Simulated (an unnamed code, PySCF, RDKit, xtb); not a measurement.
**CaF: from the formula to a structure**

Task: start from the formula CaF (odd number of electrons), draw up candidate structures, narrow them down in stages, and characterise the one that lies lowest at 400 K.

The funnel: GFN2-xTB relaxations, single points with a density functional, relaxations at PBE0-D4/def2-TZVP, harmonic vibrations, and a last energy at a higher level. All values are calculated.

**1. Candidates**

All bonding patterns within simple valence rules are listed by program: one Lewis structure each, at most two rings and one unusual centre or charged pair. O–O, O–halogen and N–halogen bonds and N–N–N chains are not drawn. That gives 1 candidate.

```csv
label,SMILES,spin
c703,[F][Ca],doublet
```

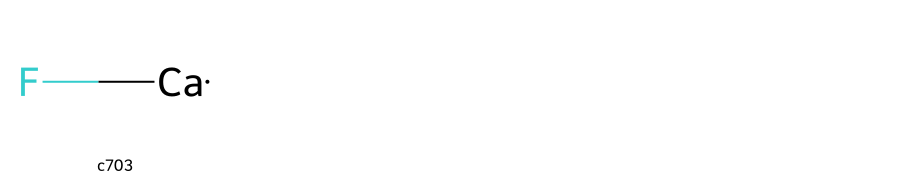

Structural formulas of the candidates.

Candidates are built by distance geometry, with a force field where one applies, in up to four conformers (letters a to d). 2 starts with atoms placed at random are added, to find patterns that the rules miss.

**2. Cheap relaxation of all starts**

All 3 starts are relaxed the same way. One of them, c703a (enumerated, embedded by distance geometry and UFF), in full:

start.xyz reads:

```xyz
2
c703a
Ca    -2.071702    -1.685851    -1.613254
F      0.454803    -1.934318    -1.083326
```

Command:

```bash
$ xtb start.xyz --gfn 2 --opt --uhf 1
```

Log, shortened:

```text
* xtb version 6.7.1
[...]
          :  # basis functions                  14          :
[...]
          :  # electrons                         9          :
[...]
          :  Hamiltonian                  GFN2-xTB          :
[...]
          :  net charge                          0          :
          :  unpaired electrons                  1          :
[...]
   *** convergence criteria satisfied after 28 iterations ***
[...]
   *** GEOMETRY OPTIMIZATION CONVERGED AFTER 6 ITERATIONS ***
[...]
   *** convergence criteria satisfied after 3 iterations ***
[...]
         ::                     SUMMARY                     ::
         :::::::::::::::::::::::::::::::::::::::::::::::::::::
         :: total energy              -5.235854950252 Eh    ::
         :: gradient norm              0.000880928634 Eh/a0 ::
         :: HOMO-LUMO gap              4.677612539224 eV    ::
         ::.................................................::
         :: SCC energy                -5.242479739357 Eh    ::
         :: -> isotropic ES            0.079586244276 Eh    ::
         :: -> anisotropic ES          0.004237854100 Eh    ::
         :: -> anisotropic XC          0.000703617122 Eh    ::
         :: -> dispersion             -0.000540929168 Eh    ::
         :: repulsion energy           0.006624789105 Eh    ::
         :: add. restraining           0.000000000000 Eh    ::
         :: total charge              -0.000000000000 e     ::
         :::::::::::::::::::::::::::::::::::::::::::::::::::::
[...]
         5        1.0000           -0.3102873              -8.4433 (HOMO)
         6                         -0.1383882              -3.7657 (LUMO)
[...]
     #   Z          covCN         q      C6AA      α(0)
     1  20          0.606     0.490  1386.150   147.244
     2   9          0.606    -0.490    14.757     4.531
[...]
     #   Z sym  total        # sym  WBO       # sym  WBO       # sym  WBO
 ---------------------------------------------------------------------------
     1  20      0.927 --     2      0.927
     2   9      0.927 --     1      0.927
 ---------------------------------------------------------------------------
[...]
molecular dipole:
                 x           y           z       tot (Debye)
 q only:       -1.669       0.164      -0.350
   full:       -1.890       0.186      -0.396       4.931
molecular quadrupole (traceless):
[...]
          | TOTAL ENERGY               -5.235854950252 Eh   |
          | GRADIENT NORM               0.000880928634 Eh/α |
          | HOMO-LUMO GAP               4.677612539224 eV   |
           -------------------------------------------------
[...]
```

**3. Distinct minima at GFN2-xTB**

3 of the 3 relaxations converged; 2 ended on a minimum already found. 1 distinct structure remains:

```csv
label,start,SMILES after,spin,energy (kcal/mol)
c981,random and drawn,[F][Ca],doublet,0.0
```

GFN2-xTB has no spin polarisation, so it can't rank spin states and is rough for open shells.

**4. Single points on the low minima**

A choice of the minima (the low ones first, few conformers of a pattern, up to a cap) and the lowest that fell apart get a single point at r2SCAN-D4/def2-SVP on the tight-binding geometry, and one at HF/STO-3G for comparison. The first, c981:

input.yaml reads:

```yaml
crystal:
  periodic: [false, false, false]
  atoms:
    - {symbol: Ca, position_ang: [0.134812, 0.377944, 1.013206]}
    - {symbol: F, position_ang: [-1.346692, 0.361016, -0.102046]}
basis:
  gaussian: {orbitals: def2-SVP}
magnetization: {spin_polarized: true, initial_magnetization: 1}
scf: {lower_state_search: "off"}
hamiltonian: {xc: {name: r2SCAN}, dispersion: d4}
```

Command:

```bash
$ dft run input.yaml --threads 1 --pin off --max-ram 2610MiB --events-out events.jsonl --progress --plain --runs-dir runs
```

Log, shortened:

```text
Warning: RAYON_NUM_THREADS=1 ignored (pool sized by the plan → 1); use --threads N
Functional definition: r2SCAN
  name "r2SCAN"
[...]
432 factors; their error is unknown
[...]
mean field -21149.75364891 eV, -777.2391107794 hartree, gradient 1.9e-6 eV, S^2 0.750383; 0 other end points of the search recorded, 0 dependent functions left out
reference -21149.75369698 eV, -777.2391125462 hartree; 15, 14 occupied and 23, 24 virtual orbitals, 432 factors
Total energy: -21149.75893294 eV, -777.2393049639 hartree
Checks for a lower state left out: stability, starts, cluster_reference, orbital_swaps, neighbouring_geometries, increment
```

It took 1.5 s on 1 thread of Arm Neoverse V2, shared host.

Relative energies in kcal/mol, each column from its lowest structure that stays in one piece:

```csv
label,SMILES,spin,GFN2-xTB,HF/STO-3G,r2SCAN-D4/def2-SVP
c981,[F][Ca],doublet,0.0,0.0,0.0
```

**5. Refinement at PBE0-D4/def2-TZVP**

1 candidate is relaxed at PBE0-D4/def2-TZVP (chosen among the lowest in one piece). The first, c981:

input.yaml reads:

```yaml
crystal:
  periodic: [false, false, false]
  atoms:
    - {symbol: Ca, position_ang: [0.134812, 0.377944, 1.013206]}
    - {symbol: F, position_ang: [-1.346692, 0.361016, -0.102046]}
basis:
  gaussian: {orbitals: def2-TZVP}
relax: {f_tol: 0.003}
hamiltonian: {xc: pbe0, dispersion: d4}
magnetization: {spin_polarized: true, initial_magnetization: 1}
```

Command:

```bash
$ dft run input.yaml --threads 1 --pin off --max-ram 2610MiB --events-out events.jsonl --progress --plain --runs-dir runs
```

Log, shortened:

```text
Warning: RAYON_NUM_THREADS=1 ignored (pool sized by the plan → 1); use --threads N
[...]
Functional definition: PBE0
  name "PBE0"
[...]
555 factors; their error is unknown
[...]
mean field -21150.11516668 eV, -777.2523963124 hartree, gradient 2.0e-5 eV, S^2 0.750175; 0 other end points of the search recorded, 0 dependent functions left out
[...]
reference -21150.11519882 eV, -777.2523974935 hartree; 15, 14 occupied and 52, 53 virtual orbitals, 555 factors
relax step   1: F+E_penalty+E_count = -21150.13793948 eV  Δ(F+E_penalty+E_count) = +0.000e0 eV  max|allowed force component| = 1.585e0 eV/Å  Δτ_max = 0.0000 Å  (29 SCF iters, accepted)
[...]
relax step   3: F+E_penalty+E_count = -21150.22556718 eV  Δ(F+E_penalty+E_count) = -1.389e-2 eV  max|allowed force component| = 5.164e-2 eV/Å  Δτ_max = 0.0179 Å  (31 SCF iters, accepted)
[...]
relax step   4: F+E_penalty+E_count = -21150.22569083 eV  Δ(F+E_penalty+E_count) = -1.237e-4 eV  max|allowed force component| = 8.442e-4 eV/Å  Δτ_max = 0.0020 Å  (26 SCF iters, accepted)
555 factors; their error is unknown
mean field -21150.20316601 eV, -777.2556302282 hartree, gradient 1.6e-5 eV, S^2 0.750171; 1 other end points of the search recorded, 0 dependent functions left out
[...]
reference -21150.20319905 eV, -777.2556314423 hartree; 15, 14 occupied and 52, 53 virtual orbitals, 555 factors
Total energy: -21150.22572387 eV, -777.2564592143 hartree
Atom 0 at     0.172853     0.378379     1.041842 Å, force    -0.000844    -0.000010    -0.000636 eV/Å
Atom 1 at    -1.384733     0.360581    -0.130682 Å, force     0.000844     0.000010     0.000636 eV/Å
Dipole moment:     0.484550     0.005537     0.364762 e Å
```

It took 7.8 s on 1 thread of Arm Neoverse V2, shared host.

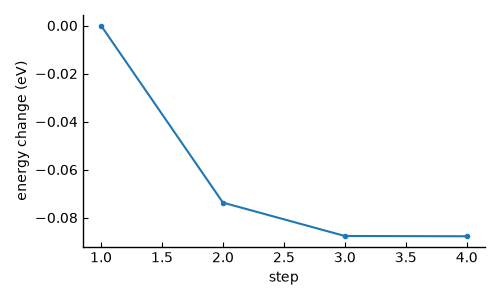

Energy along the run, all evaluated steps.

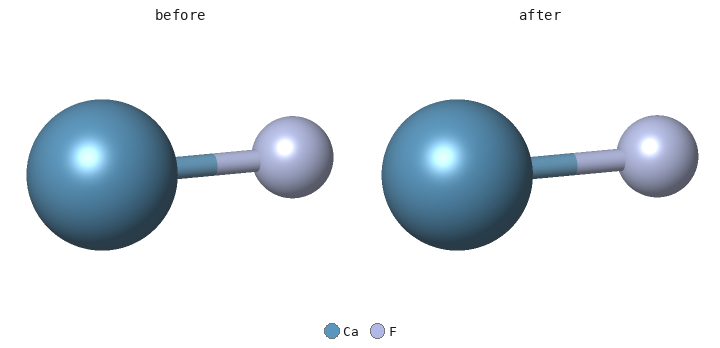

Before and after, at one scale.

After the run. Bond lengths: Ca1–F2 1.950 Å.

**6. The relaxed candidates**

```csv
label,spin,r2SCAN-D4/def2-SVP (kcal/mol),"PBE0-D4/def2-TZVP, relaxed (kcal/mol)",time
c981,doublet,0.0,0.0,7.8 s
```

**7. Vibrations and thermal terms**

The lowest few in one piece go on as finalists. Harmonic vibrations at PBE0-D4/def2-TZVP test each finalist and give the zero-point energy and the thermal terms. The first, c981:

input.yaml reads:

```yaml
crystal:
  periodic: [false, false, false]
  atoms:
    - {symbol: Ca, position_ang: [0.000000, 0.000000, -0.974834]}
    - {symbol: F, position_ang: [0.000000, 0.000000, 0.974834]}
basis:
  gaussian: {orbitals: def2-TZVP}
magnetization: {spin_polarized: true, initial_magnetization: 1}
hamiltonian: {xc: pbe0, dispersion: d4}
scf: {lower_state_search: off}
phonons: {}
```

Command:

```bash
$ dft run input.yaml --threads 1 --pin off --max-ram 2610MiB --events-out events.jsonl --progress --plain --runs-dir runs
```

Log, shortened:

```text
Warning: RAYON_NUM_THREADS=1 ignored (pool sized by the plan → 1); use --threads N
Functional definition: PBE0
  name "PBE0"
[...]
555 factors; their error is unknown
[...]
mean field -21150.20316601 eV, -777.2556302282 hartree, gradient 1.1e-6 eV, S^2 0.750171; 0 other end points of the search recorded, 0 dependent functions left out
[...]
reference -21150.20319905 eV, -777.2556314424 hartree; 15, 14 occupied and 52, 53 virtual orbitals, 555 factors
[...]
555 factors; their error is unknown
mean field -21150.20316601 eV, -777.2556302283 hartree, gradient 9.6e-7 eV, S^2 0.750171; 0 other end points of the search recorded, 0 dependent functions left out
[...]
reference -21150.20319905 eV, -777.2556314425 hartree; 15, 14 occupied and 52, 53 virtual orbitals, 555 factors
[...]
555 factors; their error is unknown
[...]
mean field -21150.20311767 eV, -777.2556284518 hartree, gradient 2.2e-6 eV, S^2 0.750171; 0 other end points of the search recorded, 0 dependent functions left out
[...]
reference -21150.20315073 eV, -777.2556296669 hartree; 15, 14 occupied and 52, 53 virtual orbitals, 555 factors
[...]
555 factors; their error is unknown
mean field -21150.20311005 eV, -777.2556281717 hartree, gradient 2.3e-6 eV, S^2 0.750171; 0 other end points of the search recorded, 0 dependent functions left out
[...]
reference -21150.20314306 eV, -777.2556293848 hartree; 15, 14 occupied and 52, 53 virtual orbitals, 555 factors
Total energy: -21150.22572387 eV, -777.2564592142 hartree
Atom 0 at     0.000000     0.000000    -0.974834 Å, force     0.000000    -0.000000     0.001072 eV/Å
Atom 1 at     0.000000     0.000000     0.974834 Å, force    -0.000000     0.000000    -0.001072 eV/Å
Dipole moment:    -0.000000    -0.000000    -0.606524 e Å
Vibrations: 593.35 cm⁻¹, zero-point energy 0.036783 eV
Checks for a lower state left out: stability, starts, cluster_reference, orbital_swaps, neighbouring_geometries, increment
```

Wall time 12 s (1 thread of Arm Neoverse V2, shared host).

**8. Thermal terms of the finalists**

At 400 K and 1 atm, ideal gas, rigid rotor and harmonic oscillator:

```csv
label,SMILES,spin,point group,lowest mode (cm⁻¹),zero-point (kcal/mol),G − E (kcal/mol)
c981,[F][Ca],doublet,C∞v,593,0.8,-19.0
```

**9. The final energy**

Each finalist gets a single point at CCSD(T)/def2-TZVPP.

c981, CCSD(T)/def2-TZVPP:

input.yaml reads:

```yaml
crystal:
  periodic: [false, false, false]
  atoms:
    - symbol: Ca
      position_ang: [0.000000, 0.000000, -0.974834]
    - symbol: F
      position_ang: [0.000000, 0.000000, 0.974834]
basis:
  gaussian:
    orbitals: def2-TZVPP
scf:
  omitted_lower_state_checks: [cluster_reference]
magnetization:
  spin_polarized: true
  initial_magnetization: 1
correlation:
  method: ccsd_t
  frozen_orbitals: {Ca: 5, F: 1}
```

Command:

```bash
$ dft run input.yaml --threads 1 --pin off --max-ram 2610MiB --events-out events.jsonl --progress --plain --runs-dir runs
```

Log, shortened:

```text
Warning: RAYON_NUM_THREADS=1 ignored (pool sized by the plan → 1); use --threads N
Functional definition: HF
  name "HF"
[...]
589 factors; integrals over basis functions are off by at most 1.2e-3 eV
[...]
mean field -21124.37603951 eV, -776.3065008355 hartree, gradient 6.2e-6 eV, S^2 0.750276; 0 other end points of the search recorded, 0 dependent functions left out
6 core orbitals not correlated: weight in the atoms' cores, before any rotation towards them, 1.000 or more for the frozen orbitals, at most 0.000 for the correlated occupied ones
reference -21124.37603951 eV, -776.3065008355 hartree; 9, 8 occupied and 52, 53 virtual orbitals, 589 factors
second order -12.29425778 eV of doubles, -0.00000000 eV of singles
cycle   1  -12.38253390 eV  change   -8.8e-2 eV  update   7.9e-2
[...]
cycle  10  -12.65129797 eV  change   -9.1e-6 eV  update   1.8e-5
perturbative correction -0.30300840 eV, -0.0111353534 hartree
Total energy: -21137.33034587 eV, -776.7825628137 hartree
Checks for a lower state left out: cluster_reference
```

It took 2.4 s on 1 thread of Arm Neoverse V2, shared host.

**10. The ranking**

Energies in kcal/mol from c981; G adds the thermal terms to the CCSD(T)/def2-TZVPP energy. The columns left of the relaxed level are at the tight-binding geometries.

```csv
label,SMILES,spin,GFN2-xTB,HF/STO-3G,r2SCAN-D4/def2-SVP,PBE0-D4/def2-TZVP,HF/def2-TZVPP,MP2/def2-TZVPP,CCSD(T)/def2-TZVPP,G,share at equilibrium,T1
c981,[F][Ca],doublet,0.0,0.0,0.0,0.0,0.0,0.0,0.0,0.0,100.0 %,0.016
```

Lowest found: c981, `[F][Ca]`, a doublet of point group C∞v. Bond lengths: Ca1–F2 1.950 Å.

```xyz
2

Ca    0.0000    0.0000   -0.9748
F     0.0000    0.0000    0.9748
```

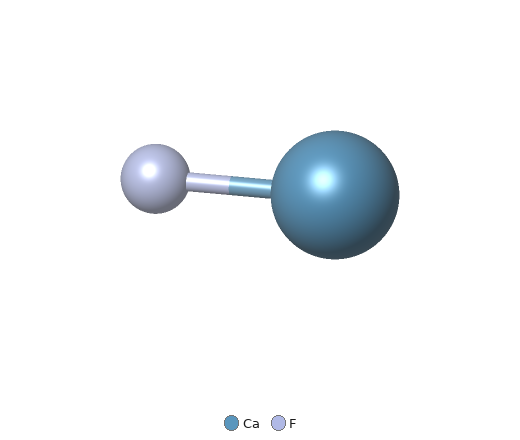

The lowest structure found, seen from a chosen angle (calcium blue, fluorine light blue).

**11. Density, orbitals and dipole (PBE0/def2-TZVPD)**

input.yaml reads:

```yaml
crystal:
  periodic: [false, false, false]
  atoms:
    - {symbol: Ca, position_ang: [0.000000, 0.000000, -0.974834]}
    - {symbol: F, position_ang: [0.000000, 0.000000, 0.974834]}
basis:
  gaussian:
    orbitals: def2-TZVPD
hamiltonian:
  xc: {name: PBE0}
magnetization:
  spin_polarized: true
  initial_magnetization: 1
total_charge: 0
output:
  forces: true
  orbitals: {seedname: orbitals}
```

Command:

```bash
$ dft run input.yaml --threads 1 --pin off --max-ram 2610MiB --events-out events.jsonl --progress --plain --runs-dir runs
```

Log, shortened:

```text
Warning: RAYON_NUM_THREADS=1 ignored (pool sized by the plan → 1); use --threads N
Functional definition: PBE0
  name "PBE0"
[...]
596 factors; their error is unknown
[...]
mean field -21150.26693507 eV, -777.2579736979 hartree, gradient 2.2e-5 eV, S^2 0.750158; 0 other end points of the search recorded, 0 dependent functions left out
[...]
reference -21150.26696566 eV, -777.2579748221 hartree; 15, 14 occupied and 61, 62 virtual orbitals, 596 factors
Total energy: -21150.26696566 eV, -777.2579748221 hartree
Atom 0 at     0.000000     0.000000    -0.974834 Å, force    -0.000000    -0.000000    -0.084364 eV/Å
Atom 1 at     0.000000     0.000000     0.974834 Å, force    -0.000000     0.000000     0.084364 eV/Å
Dipole moment:     0.000000     0.000000    -0.593556 e Å
```

Wall time 1.9 s (1 thread of Arm Neoverse V2, shared host).

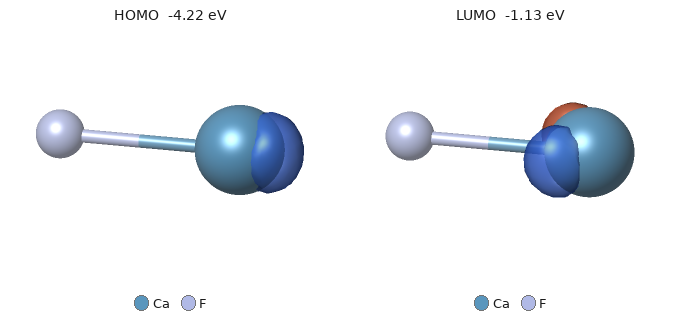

Frontier orbitals of this run (spin up), surfaces at ±0.2 Å^-3/2.

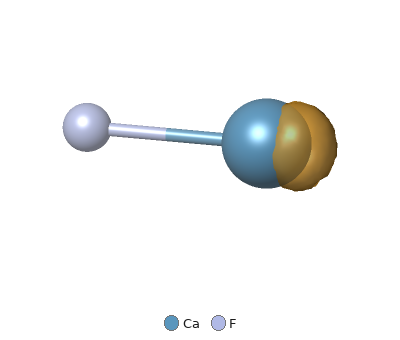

Spin density, surfaces at ±0.03 e/Å³.

**12. Frequencies after a tight-binding relaxation (GFN2-xTB)**

start.xyz reads:

```xyz
2
c981
Ca     0.000000     0.000000    -0.974834
F      0.000000     0.000000     0.974834
```

Command:

```bash
$ xtb start.xyz --gfn 2 --ohess tight --uhf 1
```

Log, shortened:

```text
* xtb version 6.7.1
[...]
          :  # basis functions                  14          :
[...]
          :  # electrons                         9          :
[...]
          :  Hamiltonian                  GFN2-xTB          :
[...]
          :  net charge                          0          :
          :  unpaired electrons                  1          :
[...]
   *** convergence criteria satisfied after 18 iterations ***
[...]
   *** GEOMETRY OPTIMIZATION CONVERGED AFTER 6 ITERATIONS ***
[...]
   *** convergence criteria satisfied after 3 iterations ***
[...]
         ::                     SUMMARY                     ::
         :::::::::::::::::::::::::::::::::::::::::::::::::::::
         :: total energy              -5.235856952814 Eh    ::
         :: gradient norm              0.000012065222 Eh/a0 ::
         :: HOMO-LUMO gap              4.671567052322 eV    ::
         ::.................................................::
         :: SCC energy                -5.242314993132 Eh    ::
         :: -> isotropic ES            0.079547513422 Eh    ::
         :: -> anisotropic ES          0.004249337000 Eh    ::
         :: -> anisotropic XC          0.000709445619 Eh    ::
         :: -> dispersion             -0.000540970154 Eh    ::
         :: repulsion energy           0.006458040318 Eh    ::
         :: add. restraining           0.000000000000 Eh    ::
         :: total charge              -0.000000000000 e     ::
         :::::::::::::::::::::::::::::::::::::::::::::::::::::
[...]
         5        1.0000           -0.3102668              -8.4428 (HOMO)
         6                         -0.1385898              -3.7712 (LUMO)
[...]
     #   Z          covCN         q      C6AA      α(0)
     1  20          0.606     0.490  1386.113   147.242
     2   9          0.606    -0.490    14.760     4.532
[...]
molecular dipole:
                 x           y           z       tot (Debye)
 q only:       -0.000      -0.000      -1.717
   full:       -0.000      -0.000      -1.943       4.939
molecular quadrupole (traceless):
[...]
          | TOTAL ENERGY               -5.235856952814 Eh   |
          | TOTAL ENTHALPY             -5.231274553249 Eh   |
          | TOTAL FREE ENERGY          -5.256682369387 Eh   |
          | GRADIENT NORM               0.000012070455 Eh/α |
[...]
```

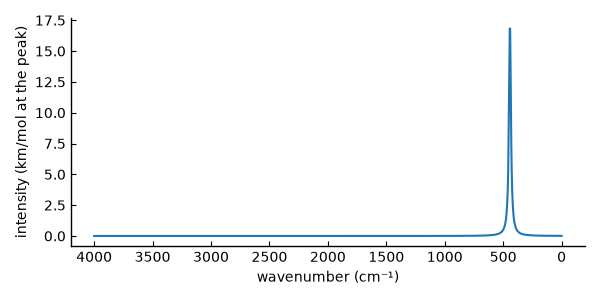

Harmonic infrared spectrum, unscaled, lines broadened by 10 cm⁻¹.

**13. Electronic excitations (TD-PBE0/def2-SVPD)**

job.py reads:

```python
from pyscf import gto, dft, tdscf

mol = gto.M(
    atom=[
    ('Ca', (0.000000, 0.000000, -0.974834)),
    ('F', (0.000000, 0.000000, 0.974834)),
],
    basis='def2-svpd',
    spin=1,
    verbose=3,
    max_memory=1860,
)

ks = dft.UKS(mol)
ks.xc = 'pbe0'
ks = ks.density_fit(auxbasis='def2-universal-jkfit')
ks.max_cycle = 100
ks.grids.level = 2
ks.kernel()
if not ks.converged:
    ks = ks.newton().run(ks.mo_coeff, ks.mo_occ)

e_tot = ks.e_tot
print(f'total energy: {e_tot:.8f} hartree')

td = ks.TDA()
td.nstates = 5
td.kernel()
td.analyze()
roots = td.e * 27.211386
osc = td.oscillator_strength()
print('state   eV      nm      f')
for i, (w, f) in enumerate(zip(roots, osc), 1):
    print('%3d %9.4f %8.1f %9.5f' % (i, w, 1239.842 / w, f))
```

Command:

```bash
$ OMP_NUM_THREADS=1 python job.py
```

Log:

```text
WARN: HOMO -0.145709405167903 >= LUMO -0.145709405167902

converged SCF energy = -777.060051904581  <S^2> = 0.75013767  2S+1 = 2.0001377
total energy: -777.06005190 hartree
Excitation energies (eV)
[1.98580204 1.98580204 2.24090998 2.24103934 2.28140031]

** Excitation energies and oscillator strengths **
state   eV      nm      f
  1    1.9858    624.4   0.25250
  2    1.9858    624.4   0.25250
  3    2.2409    553.3   0.00000
  4    2.2410    553.2   0.00000
  5    2.2814    543.5   0.17346
```

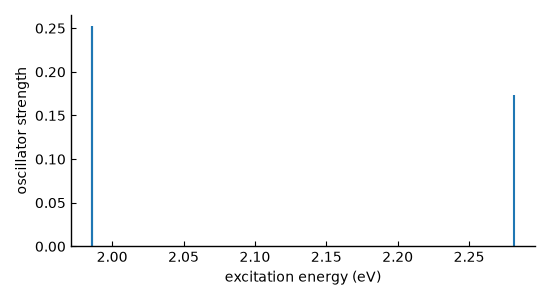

Vertical excitations as sticks.

The roots found:

```csv
excited state,energy (eV),strength
1,1.986,0.2525
2,1.986,0.2525
3,2.241,0.0000
4,2.241,0.0000
5,2.281,0.1735
```

**14. The cation at the same geometry (PBE0/def2-TZVPD)**

input.yaml reads:

```yaml
crystal:
  periodic: [false, false, false]
  atoms:
    - {symbol: Ca, position_ang: [0.000000, 0.000000, -0.974834]}
    - {symbol: F, position_ang: [0.000000, 0.000000, 0.974834]}
basis:
  gaussian:
    orbitals: def2-TZVPD
total_charge: 1
magnetization:
  spin_polarized: false
hamiltonian:
  xc: {name: PBE0}
```

Command:

```bash
$ dft run input.yaml --threads 1 --pin off --max-ram 2610MiB --events-out events.jsonl --progress --plain --runs-dir runs
```

Log:

```text
Warning: RAYON_NUM_THREADS=1 ignored (pool sized by the plan → 1); use --threads N
Functional definition: PBE0
  name "PBE0"
  parameter a = 0.25
  parameter kappa = 0.804
  parameter beta = 0.06672455060314922
  exchange = (1 - a)*pbe_x(kappa = kappa, mu = beta*pi^2/3) + a*exact_x
  correlation = pbe_c(beta = beta)
596 factors; their error is unknown
mean field evaluation 1: about -21123.8741 eV, gradient 1.2e2 eV
mean field evaluation 2: about -20782.6720 eV, gradient 2.2e2 eV
mean field evaluation 4: about -21138.2442 eV, gradient 6.0e1 eV
mean field evaluation 8: about -21144.3473 eV, gradient 5.5e-2 eV
mean field -21144.40162042 eV, -777.0424273602 hartree, gradient 2.1e-5 eV, S^2 0.000000; 0 other end points of the search recorded, 0 dependent functions left out
reference -21144.40165164 eV, -777.0424285076 hartree; 14, 14 occupied and 62, 62 virtual orbitals, 596 factors
Total energy: -21144.40165164 eV, -777.0424285076 hartree
```

It took 0.82 s on 1 thread of Arm Neoverse V2, shared host.

Difference from the parent: 5.87 eV. Only this spin of the product was run; a higher spin can lie lower.

[end of part 1 of 2]
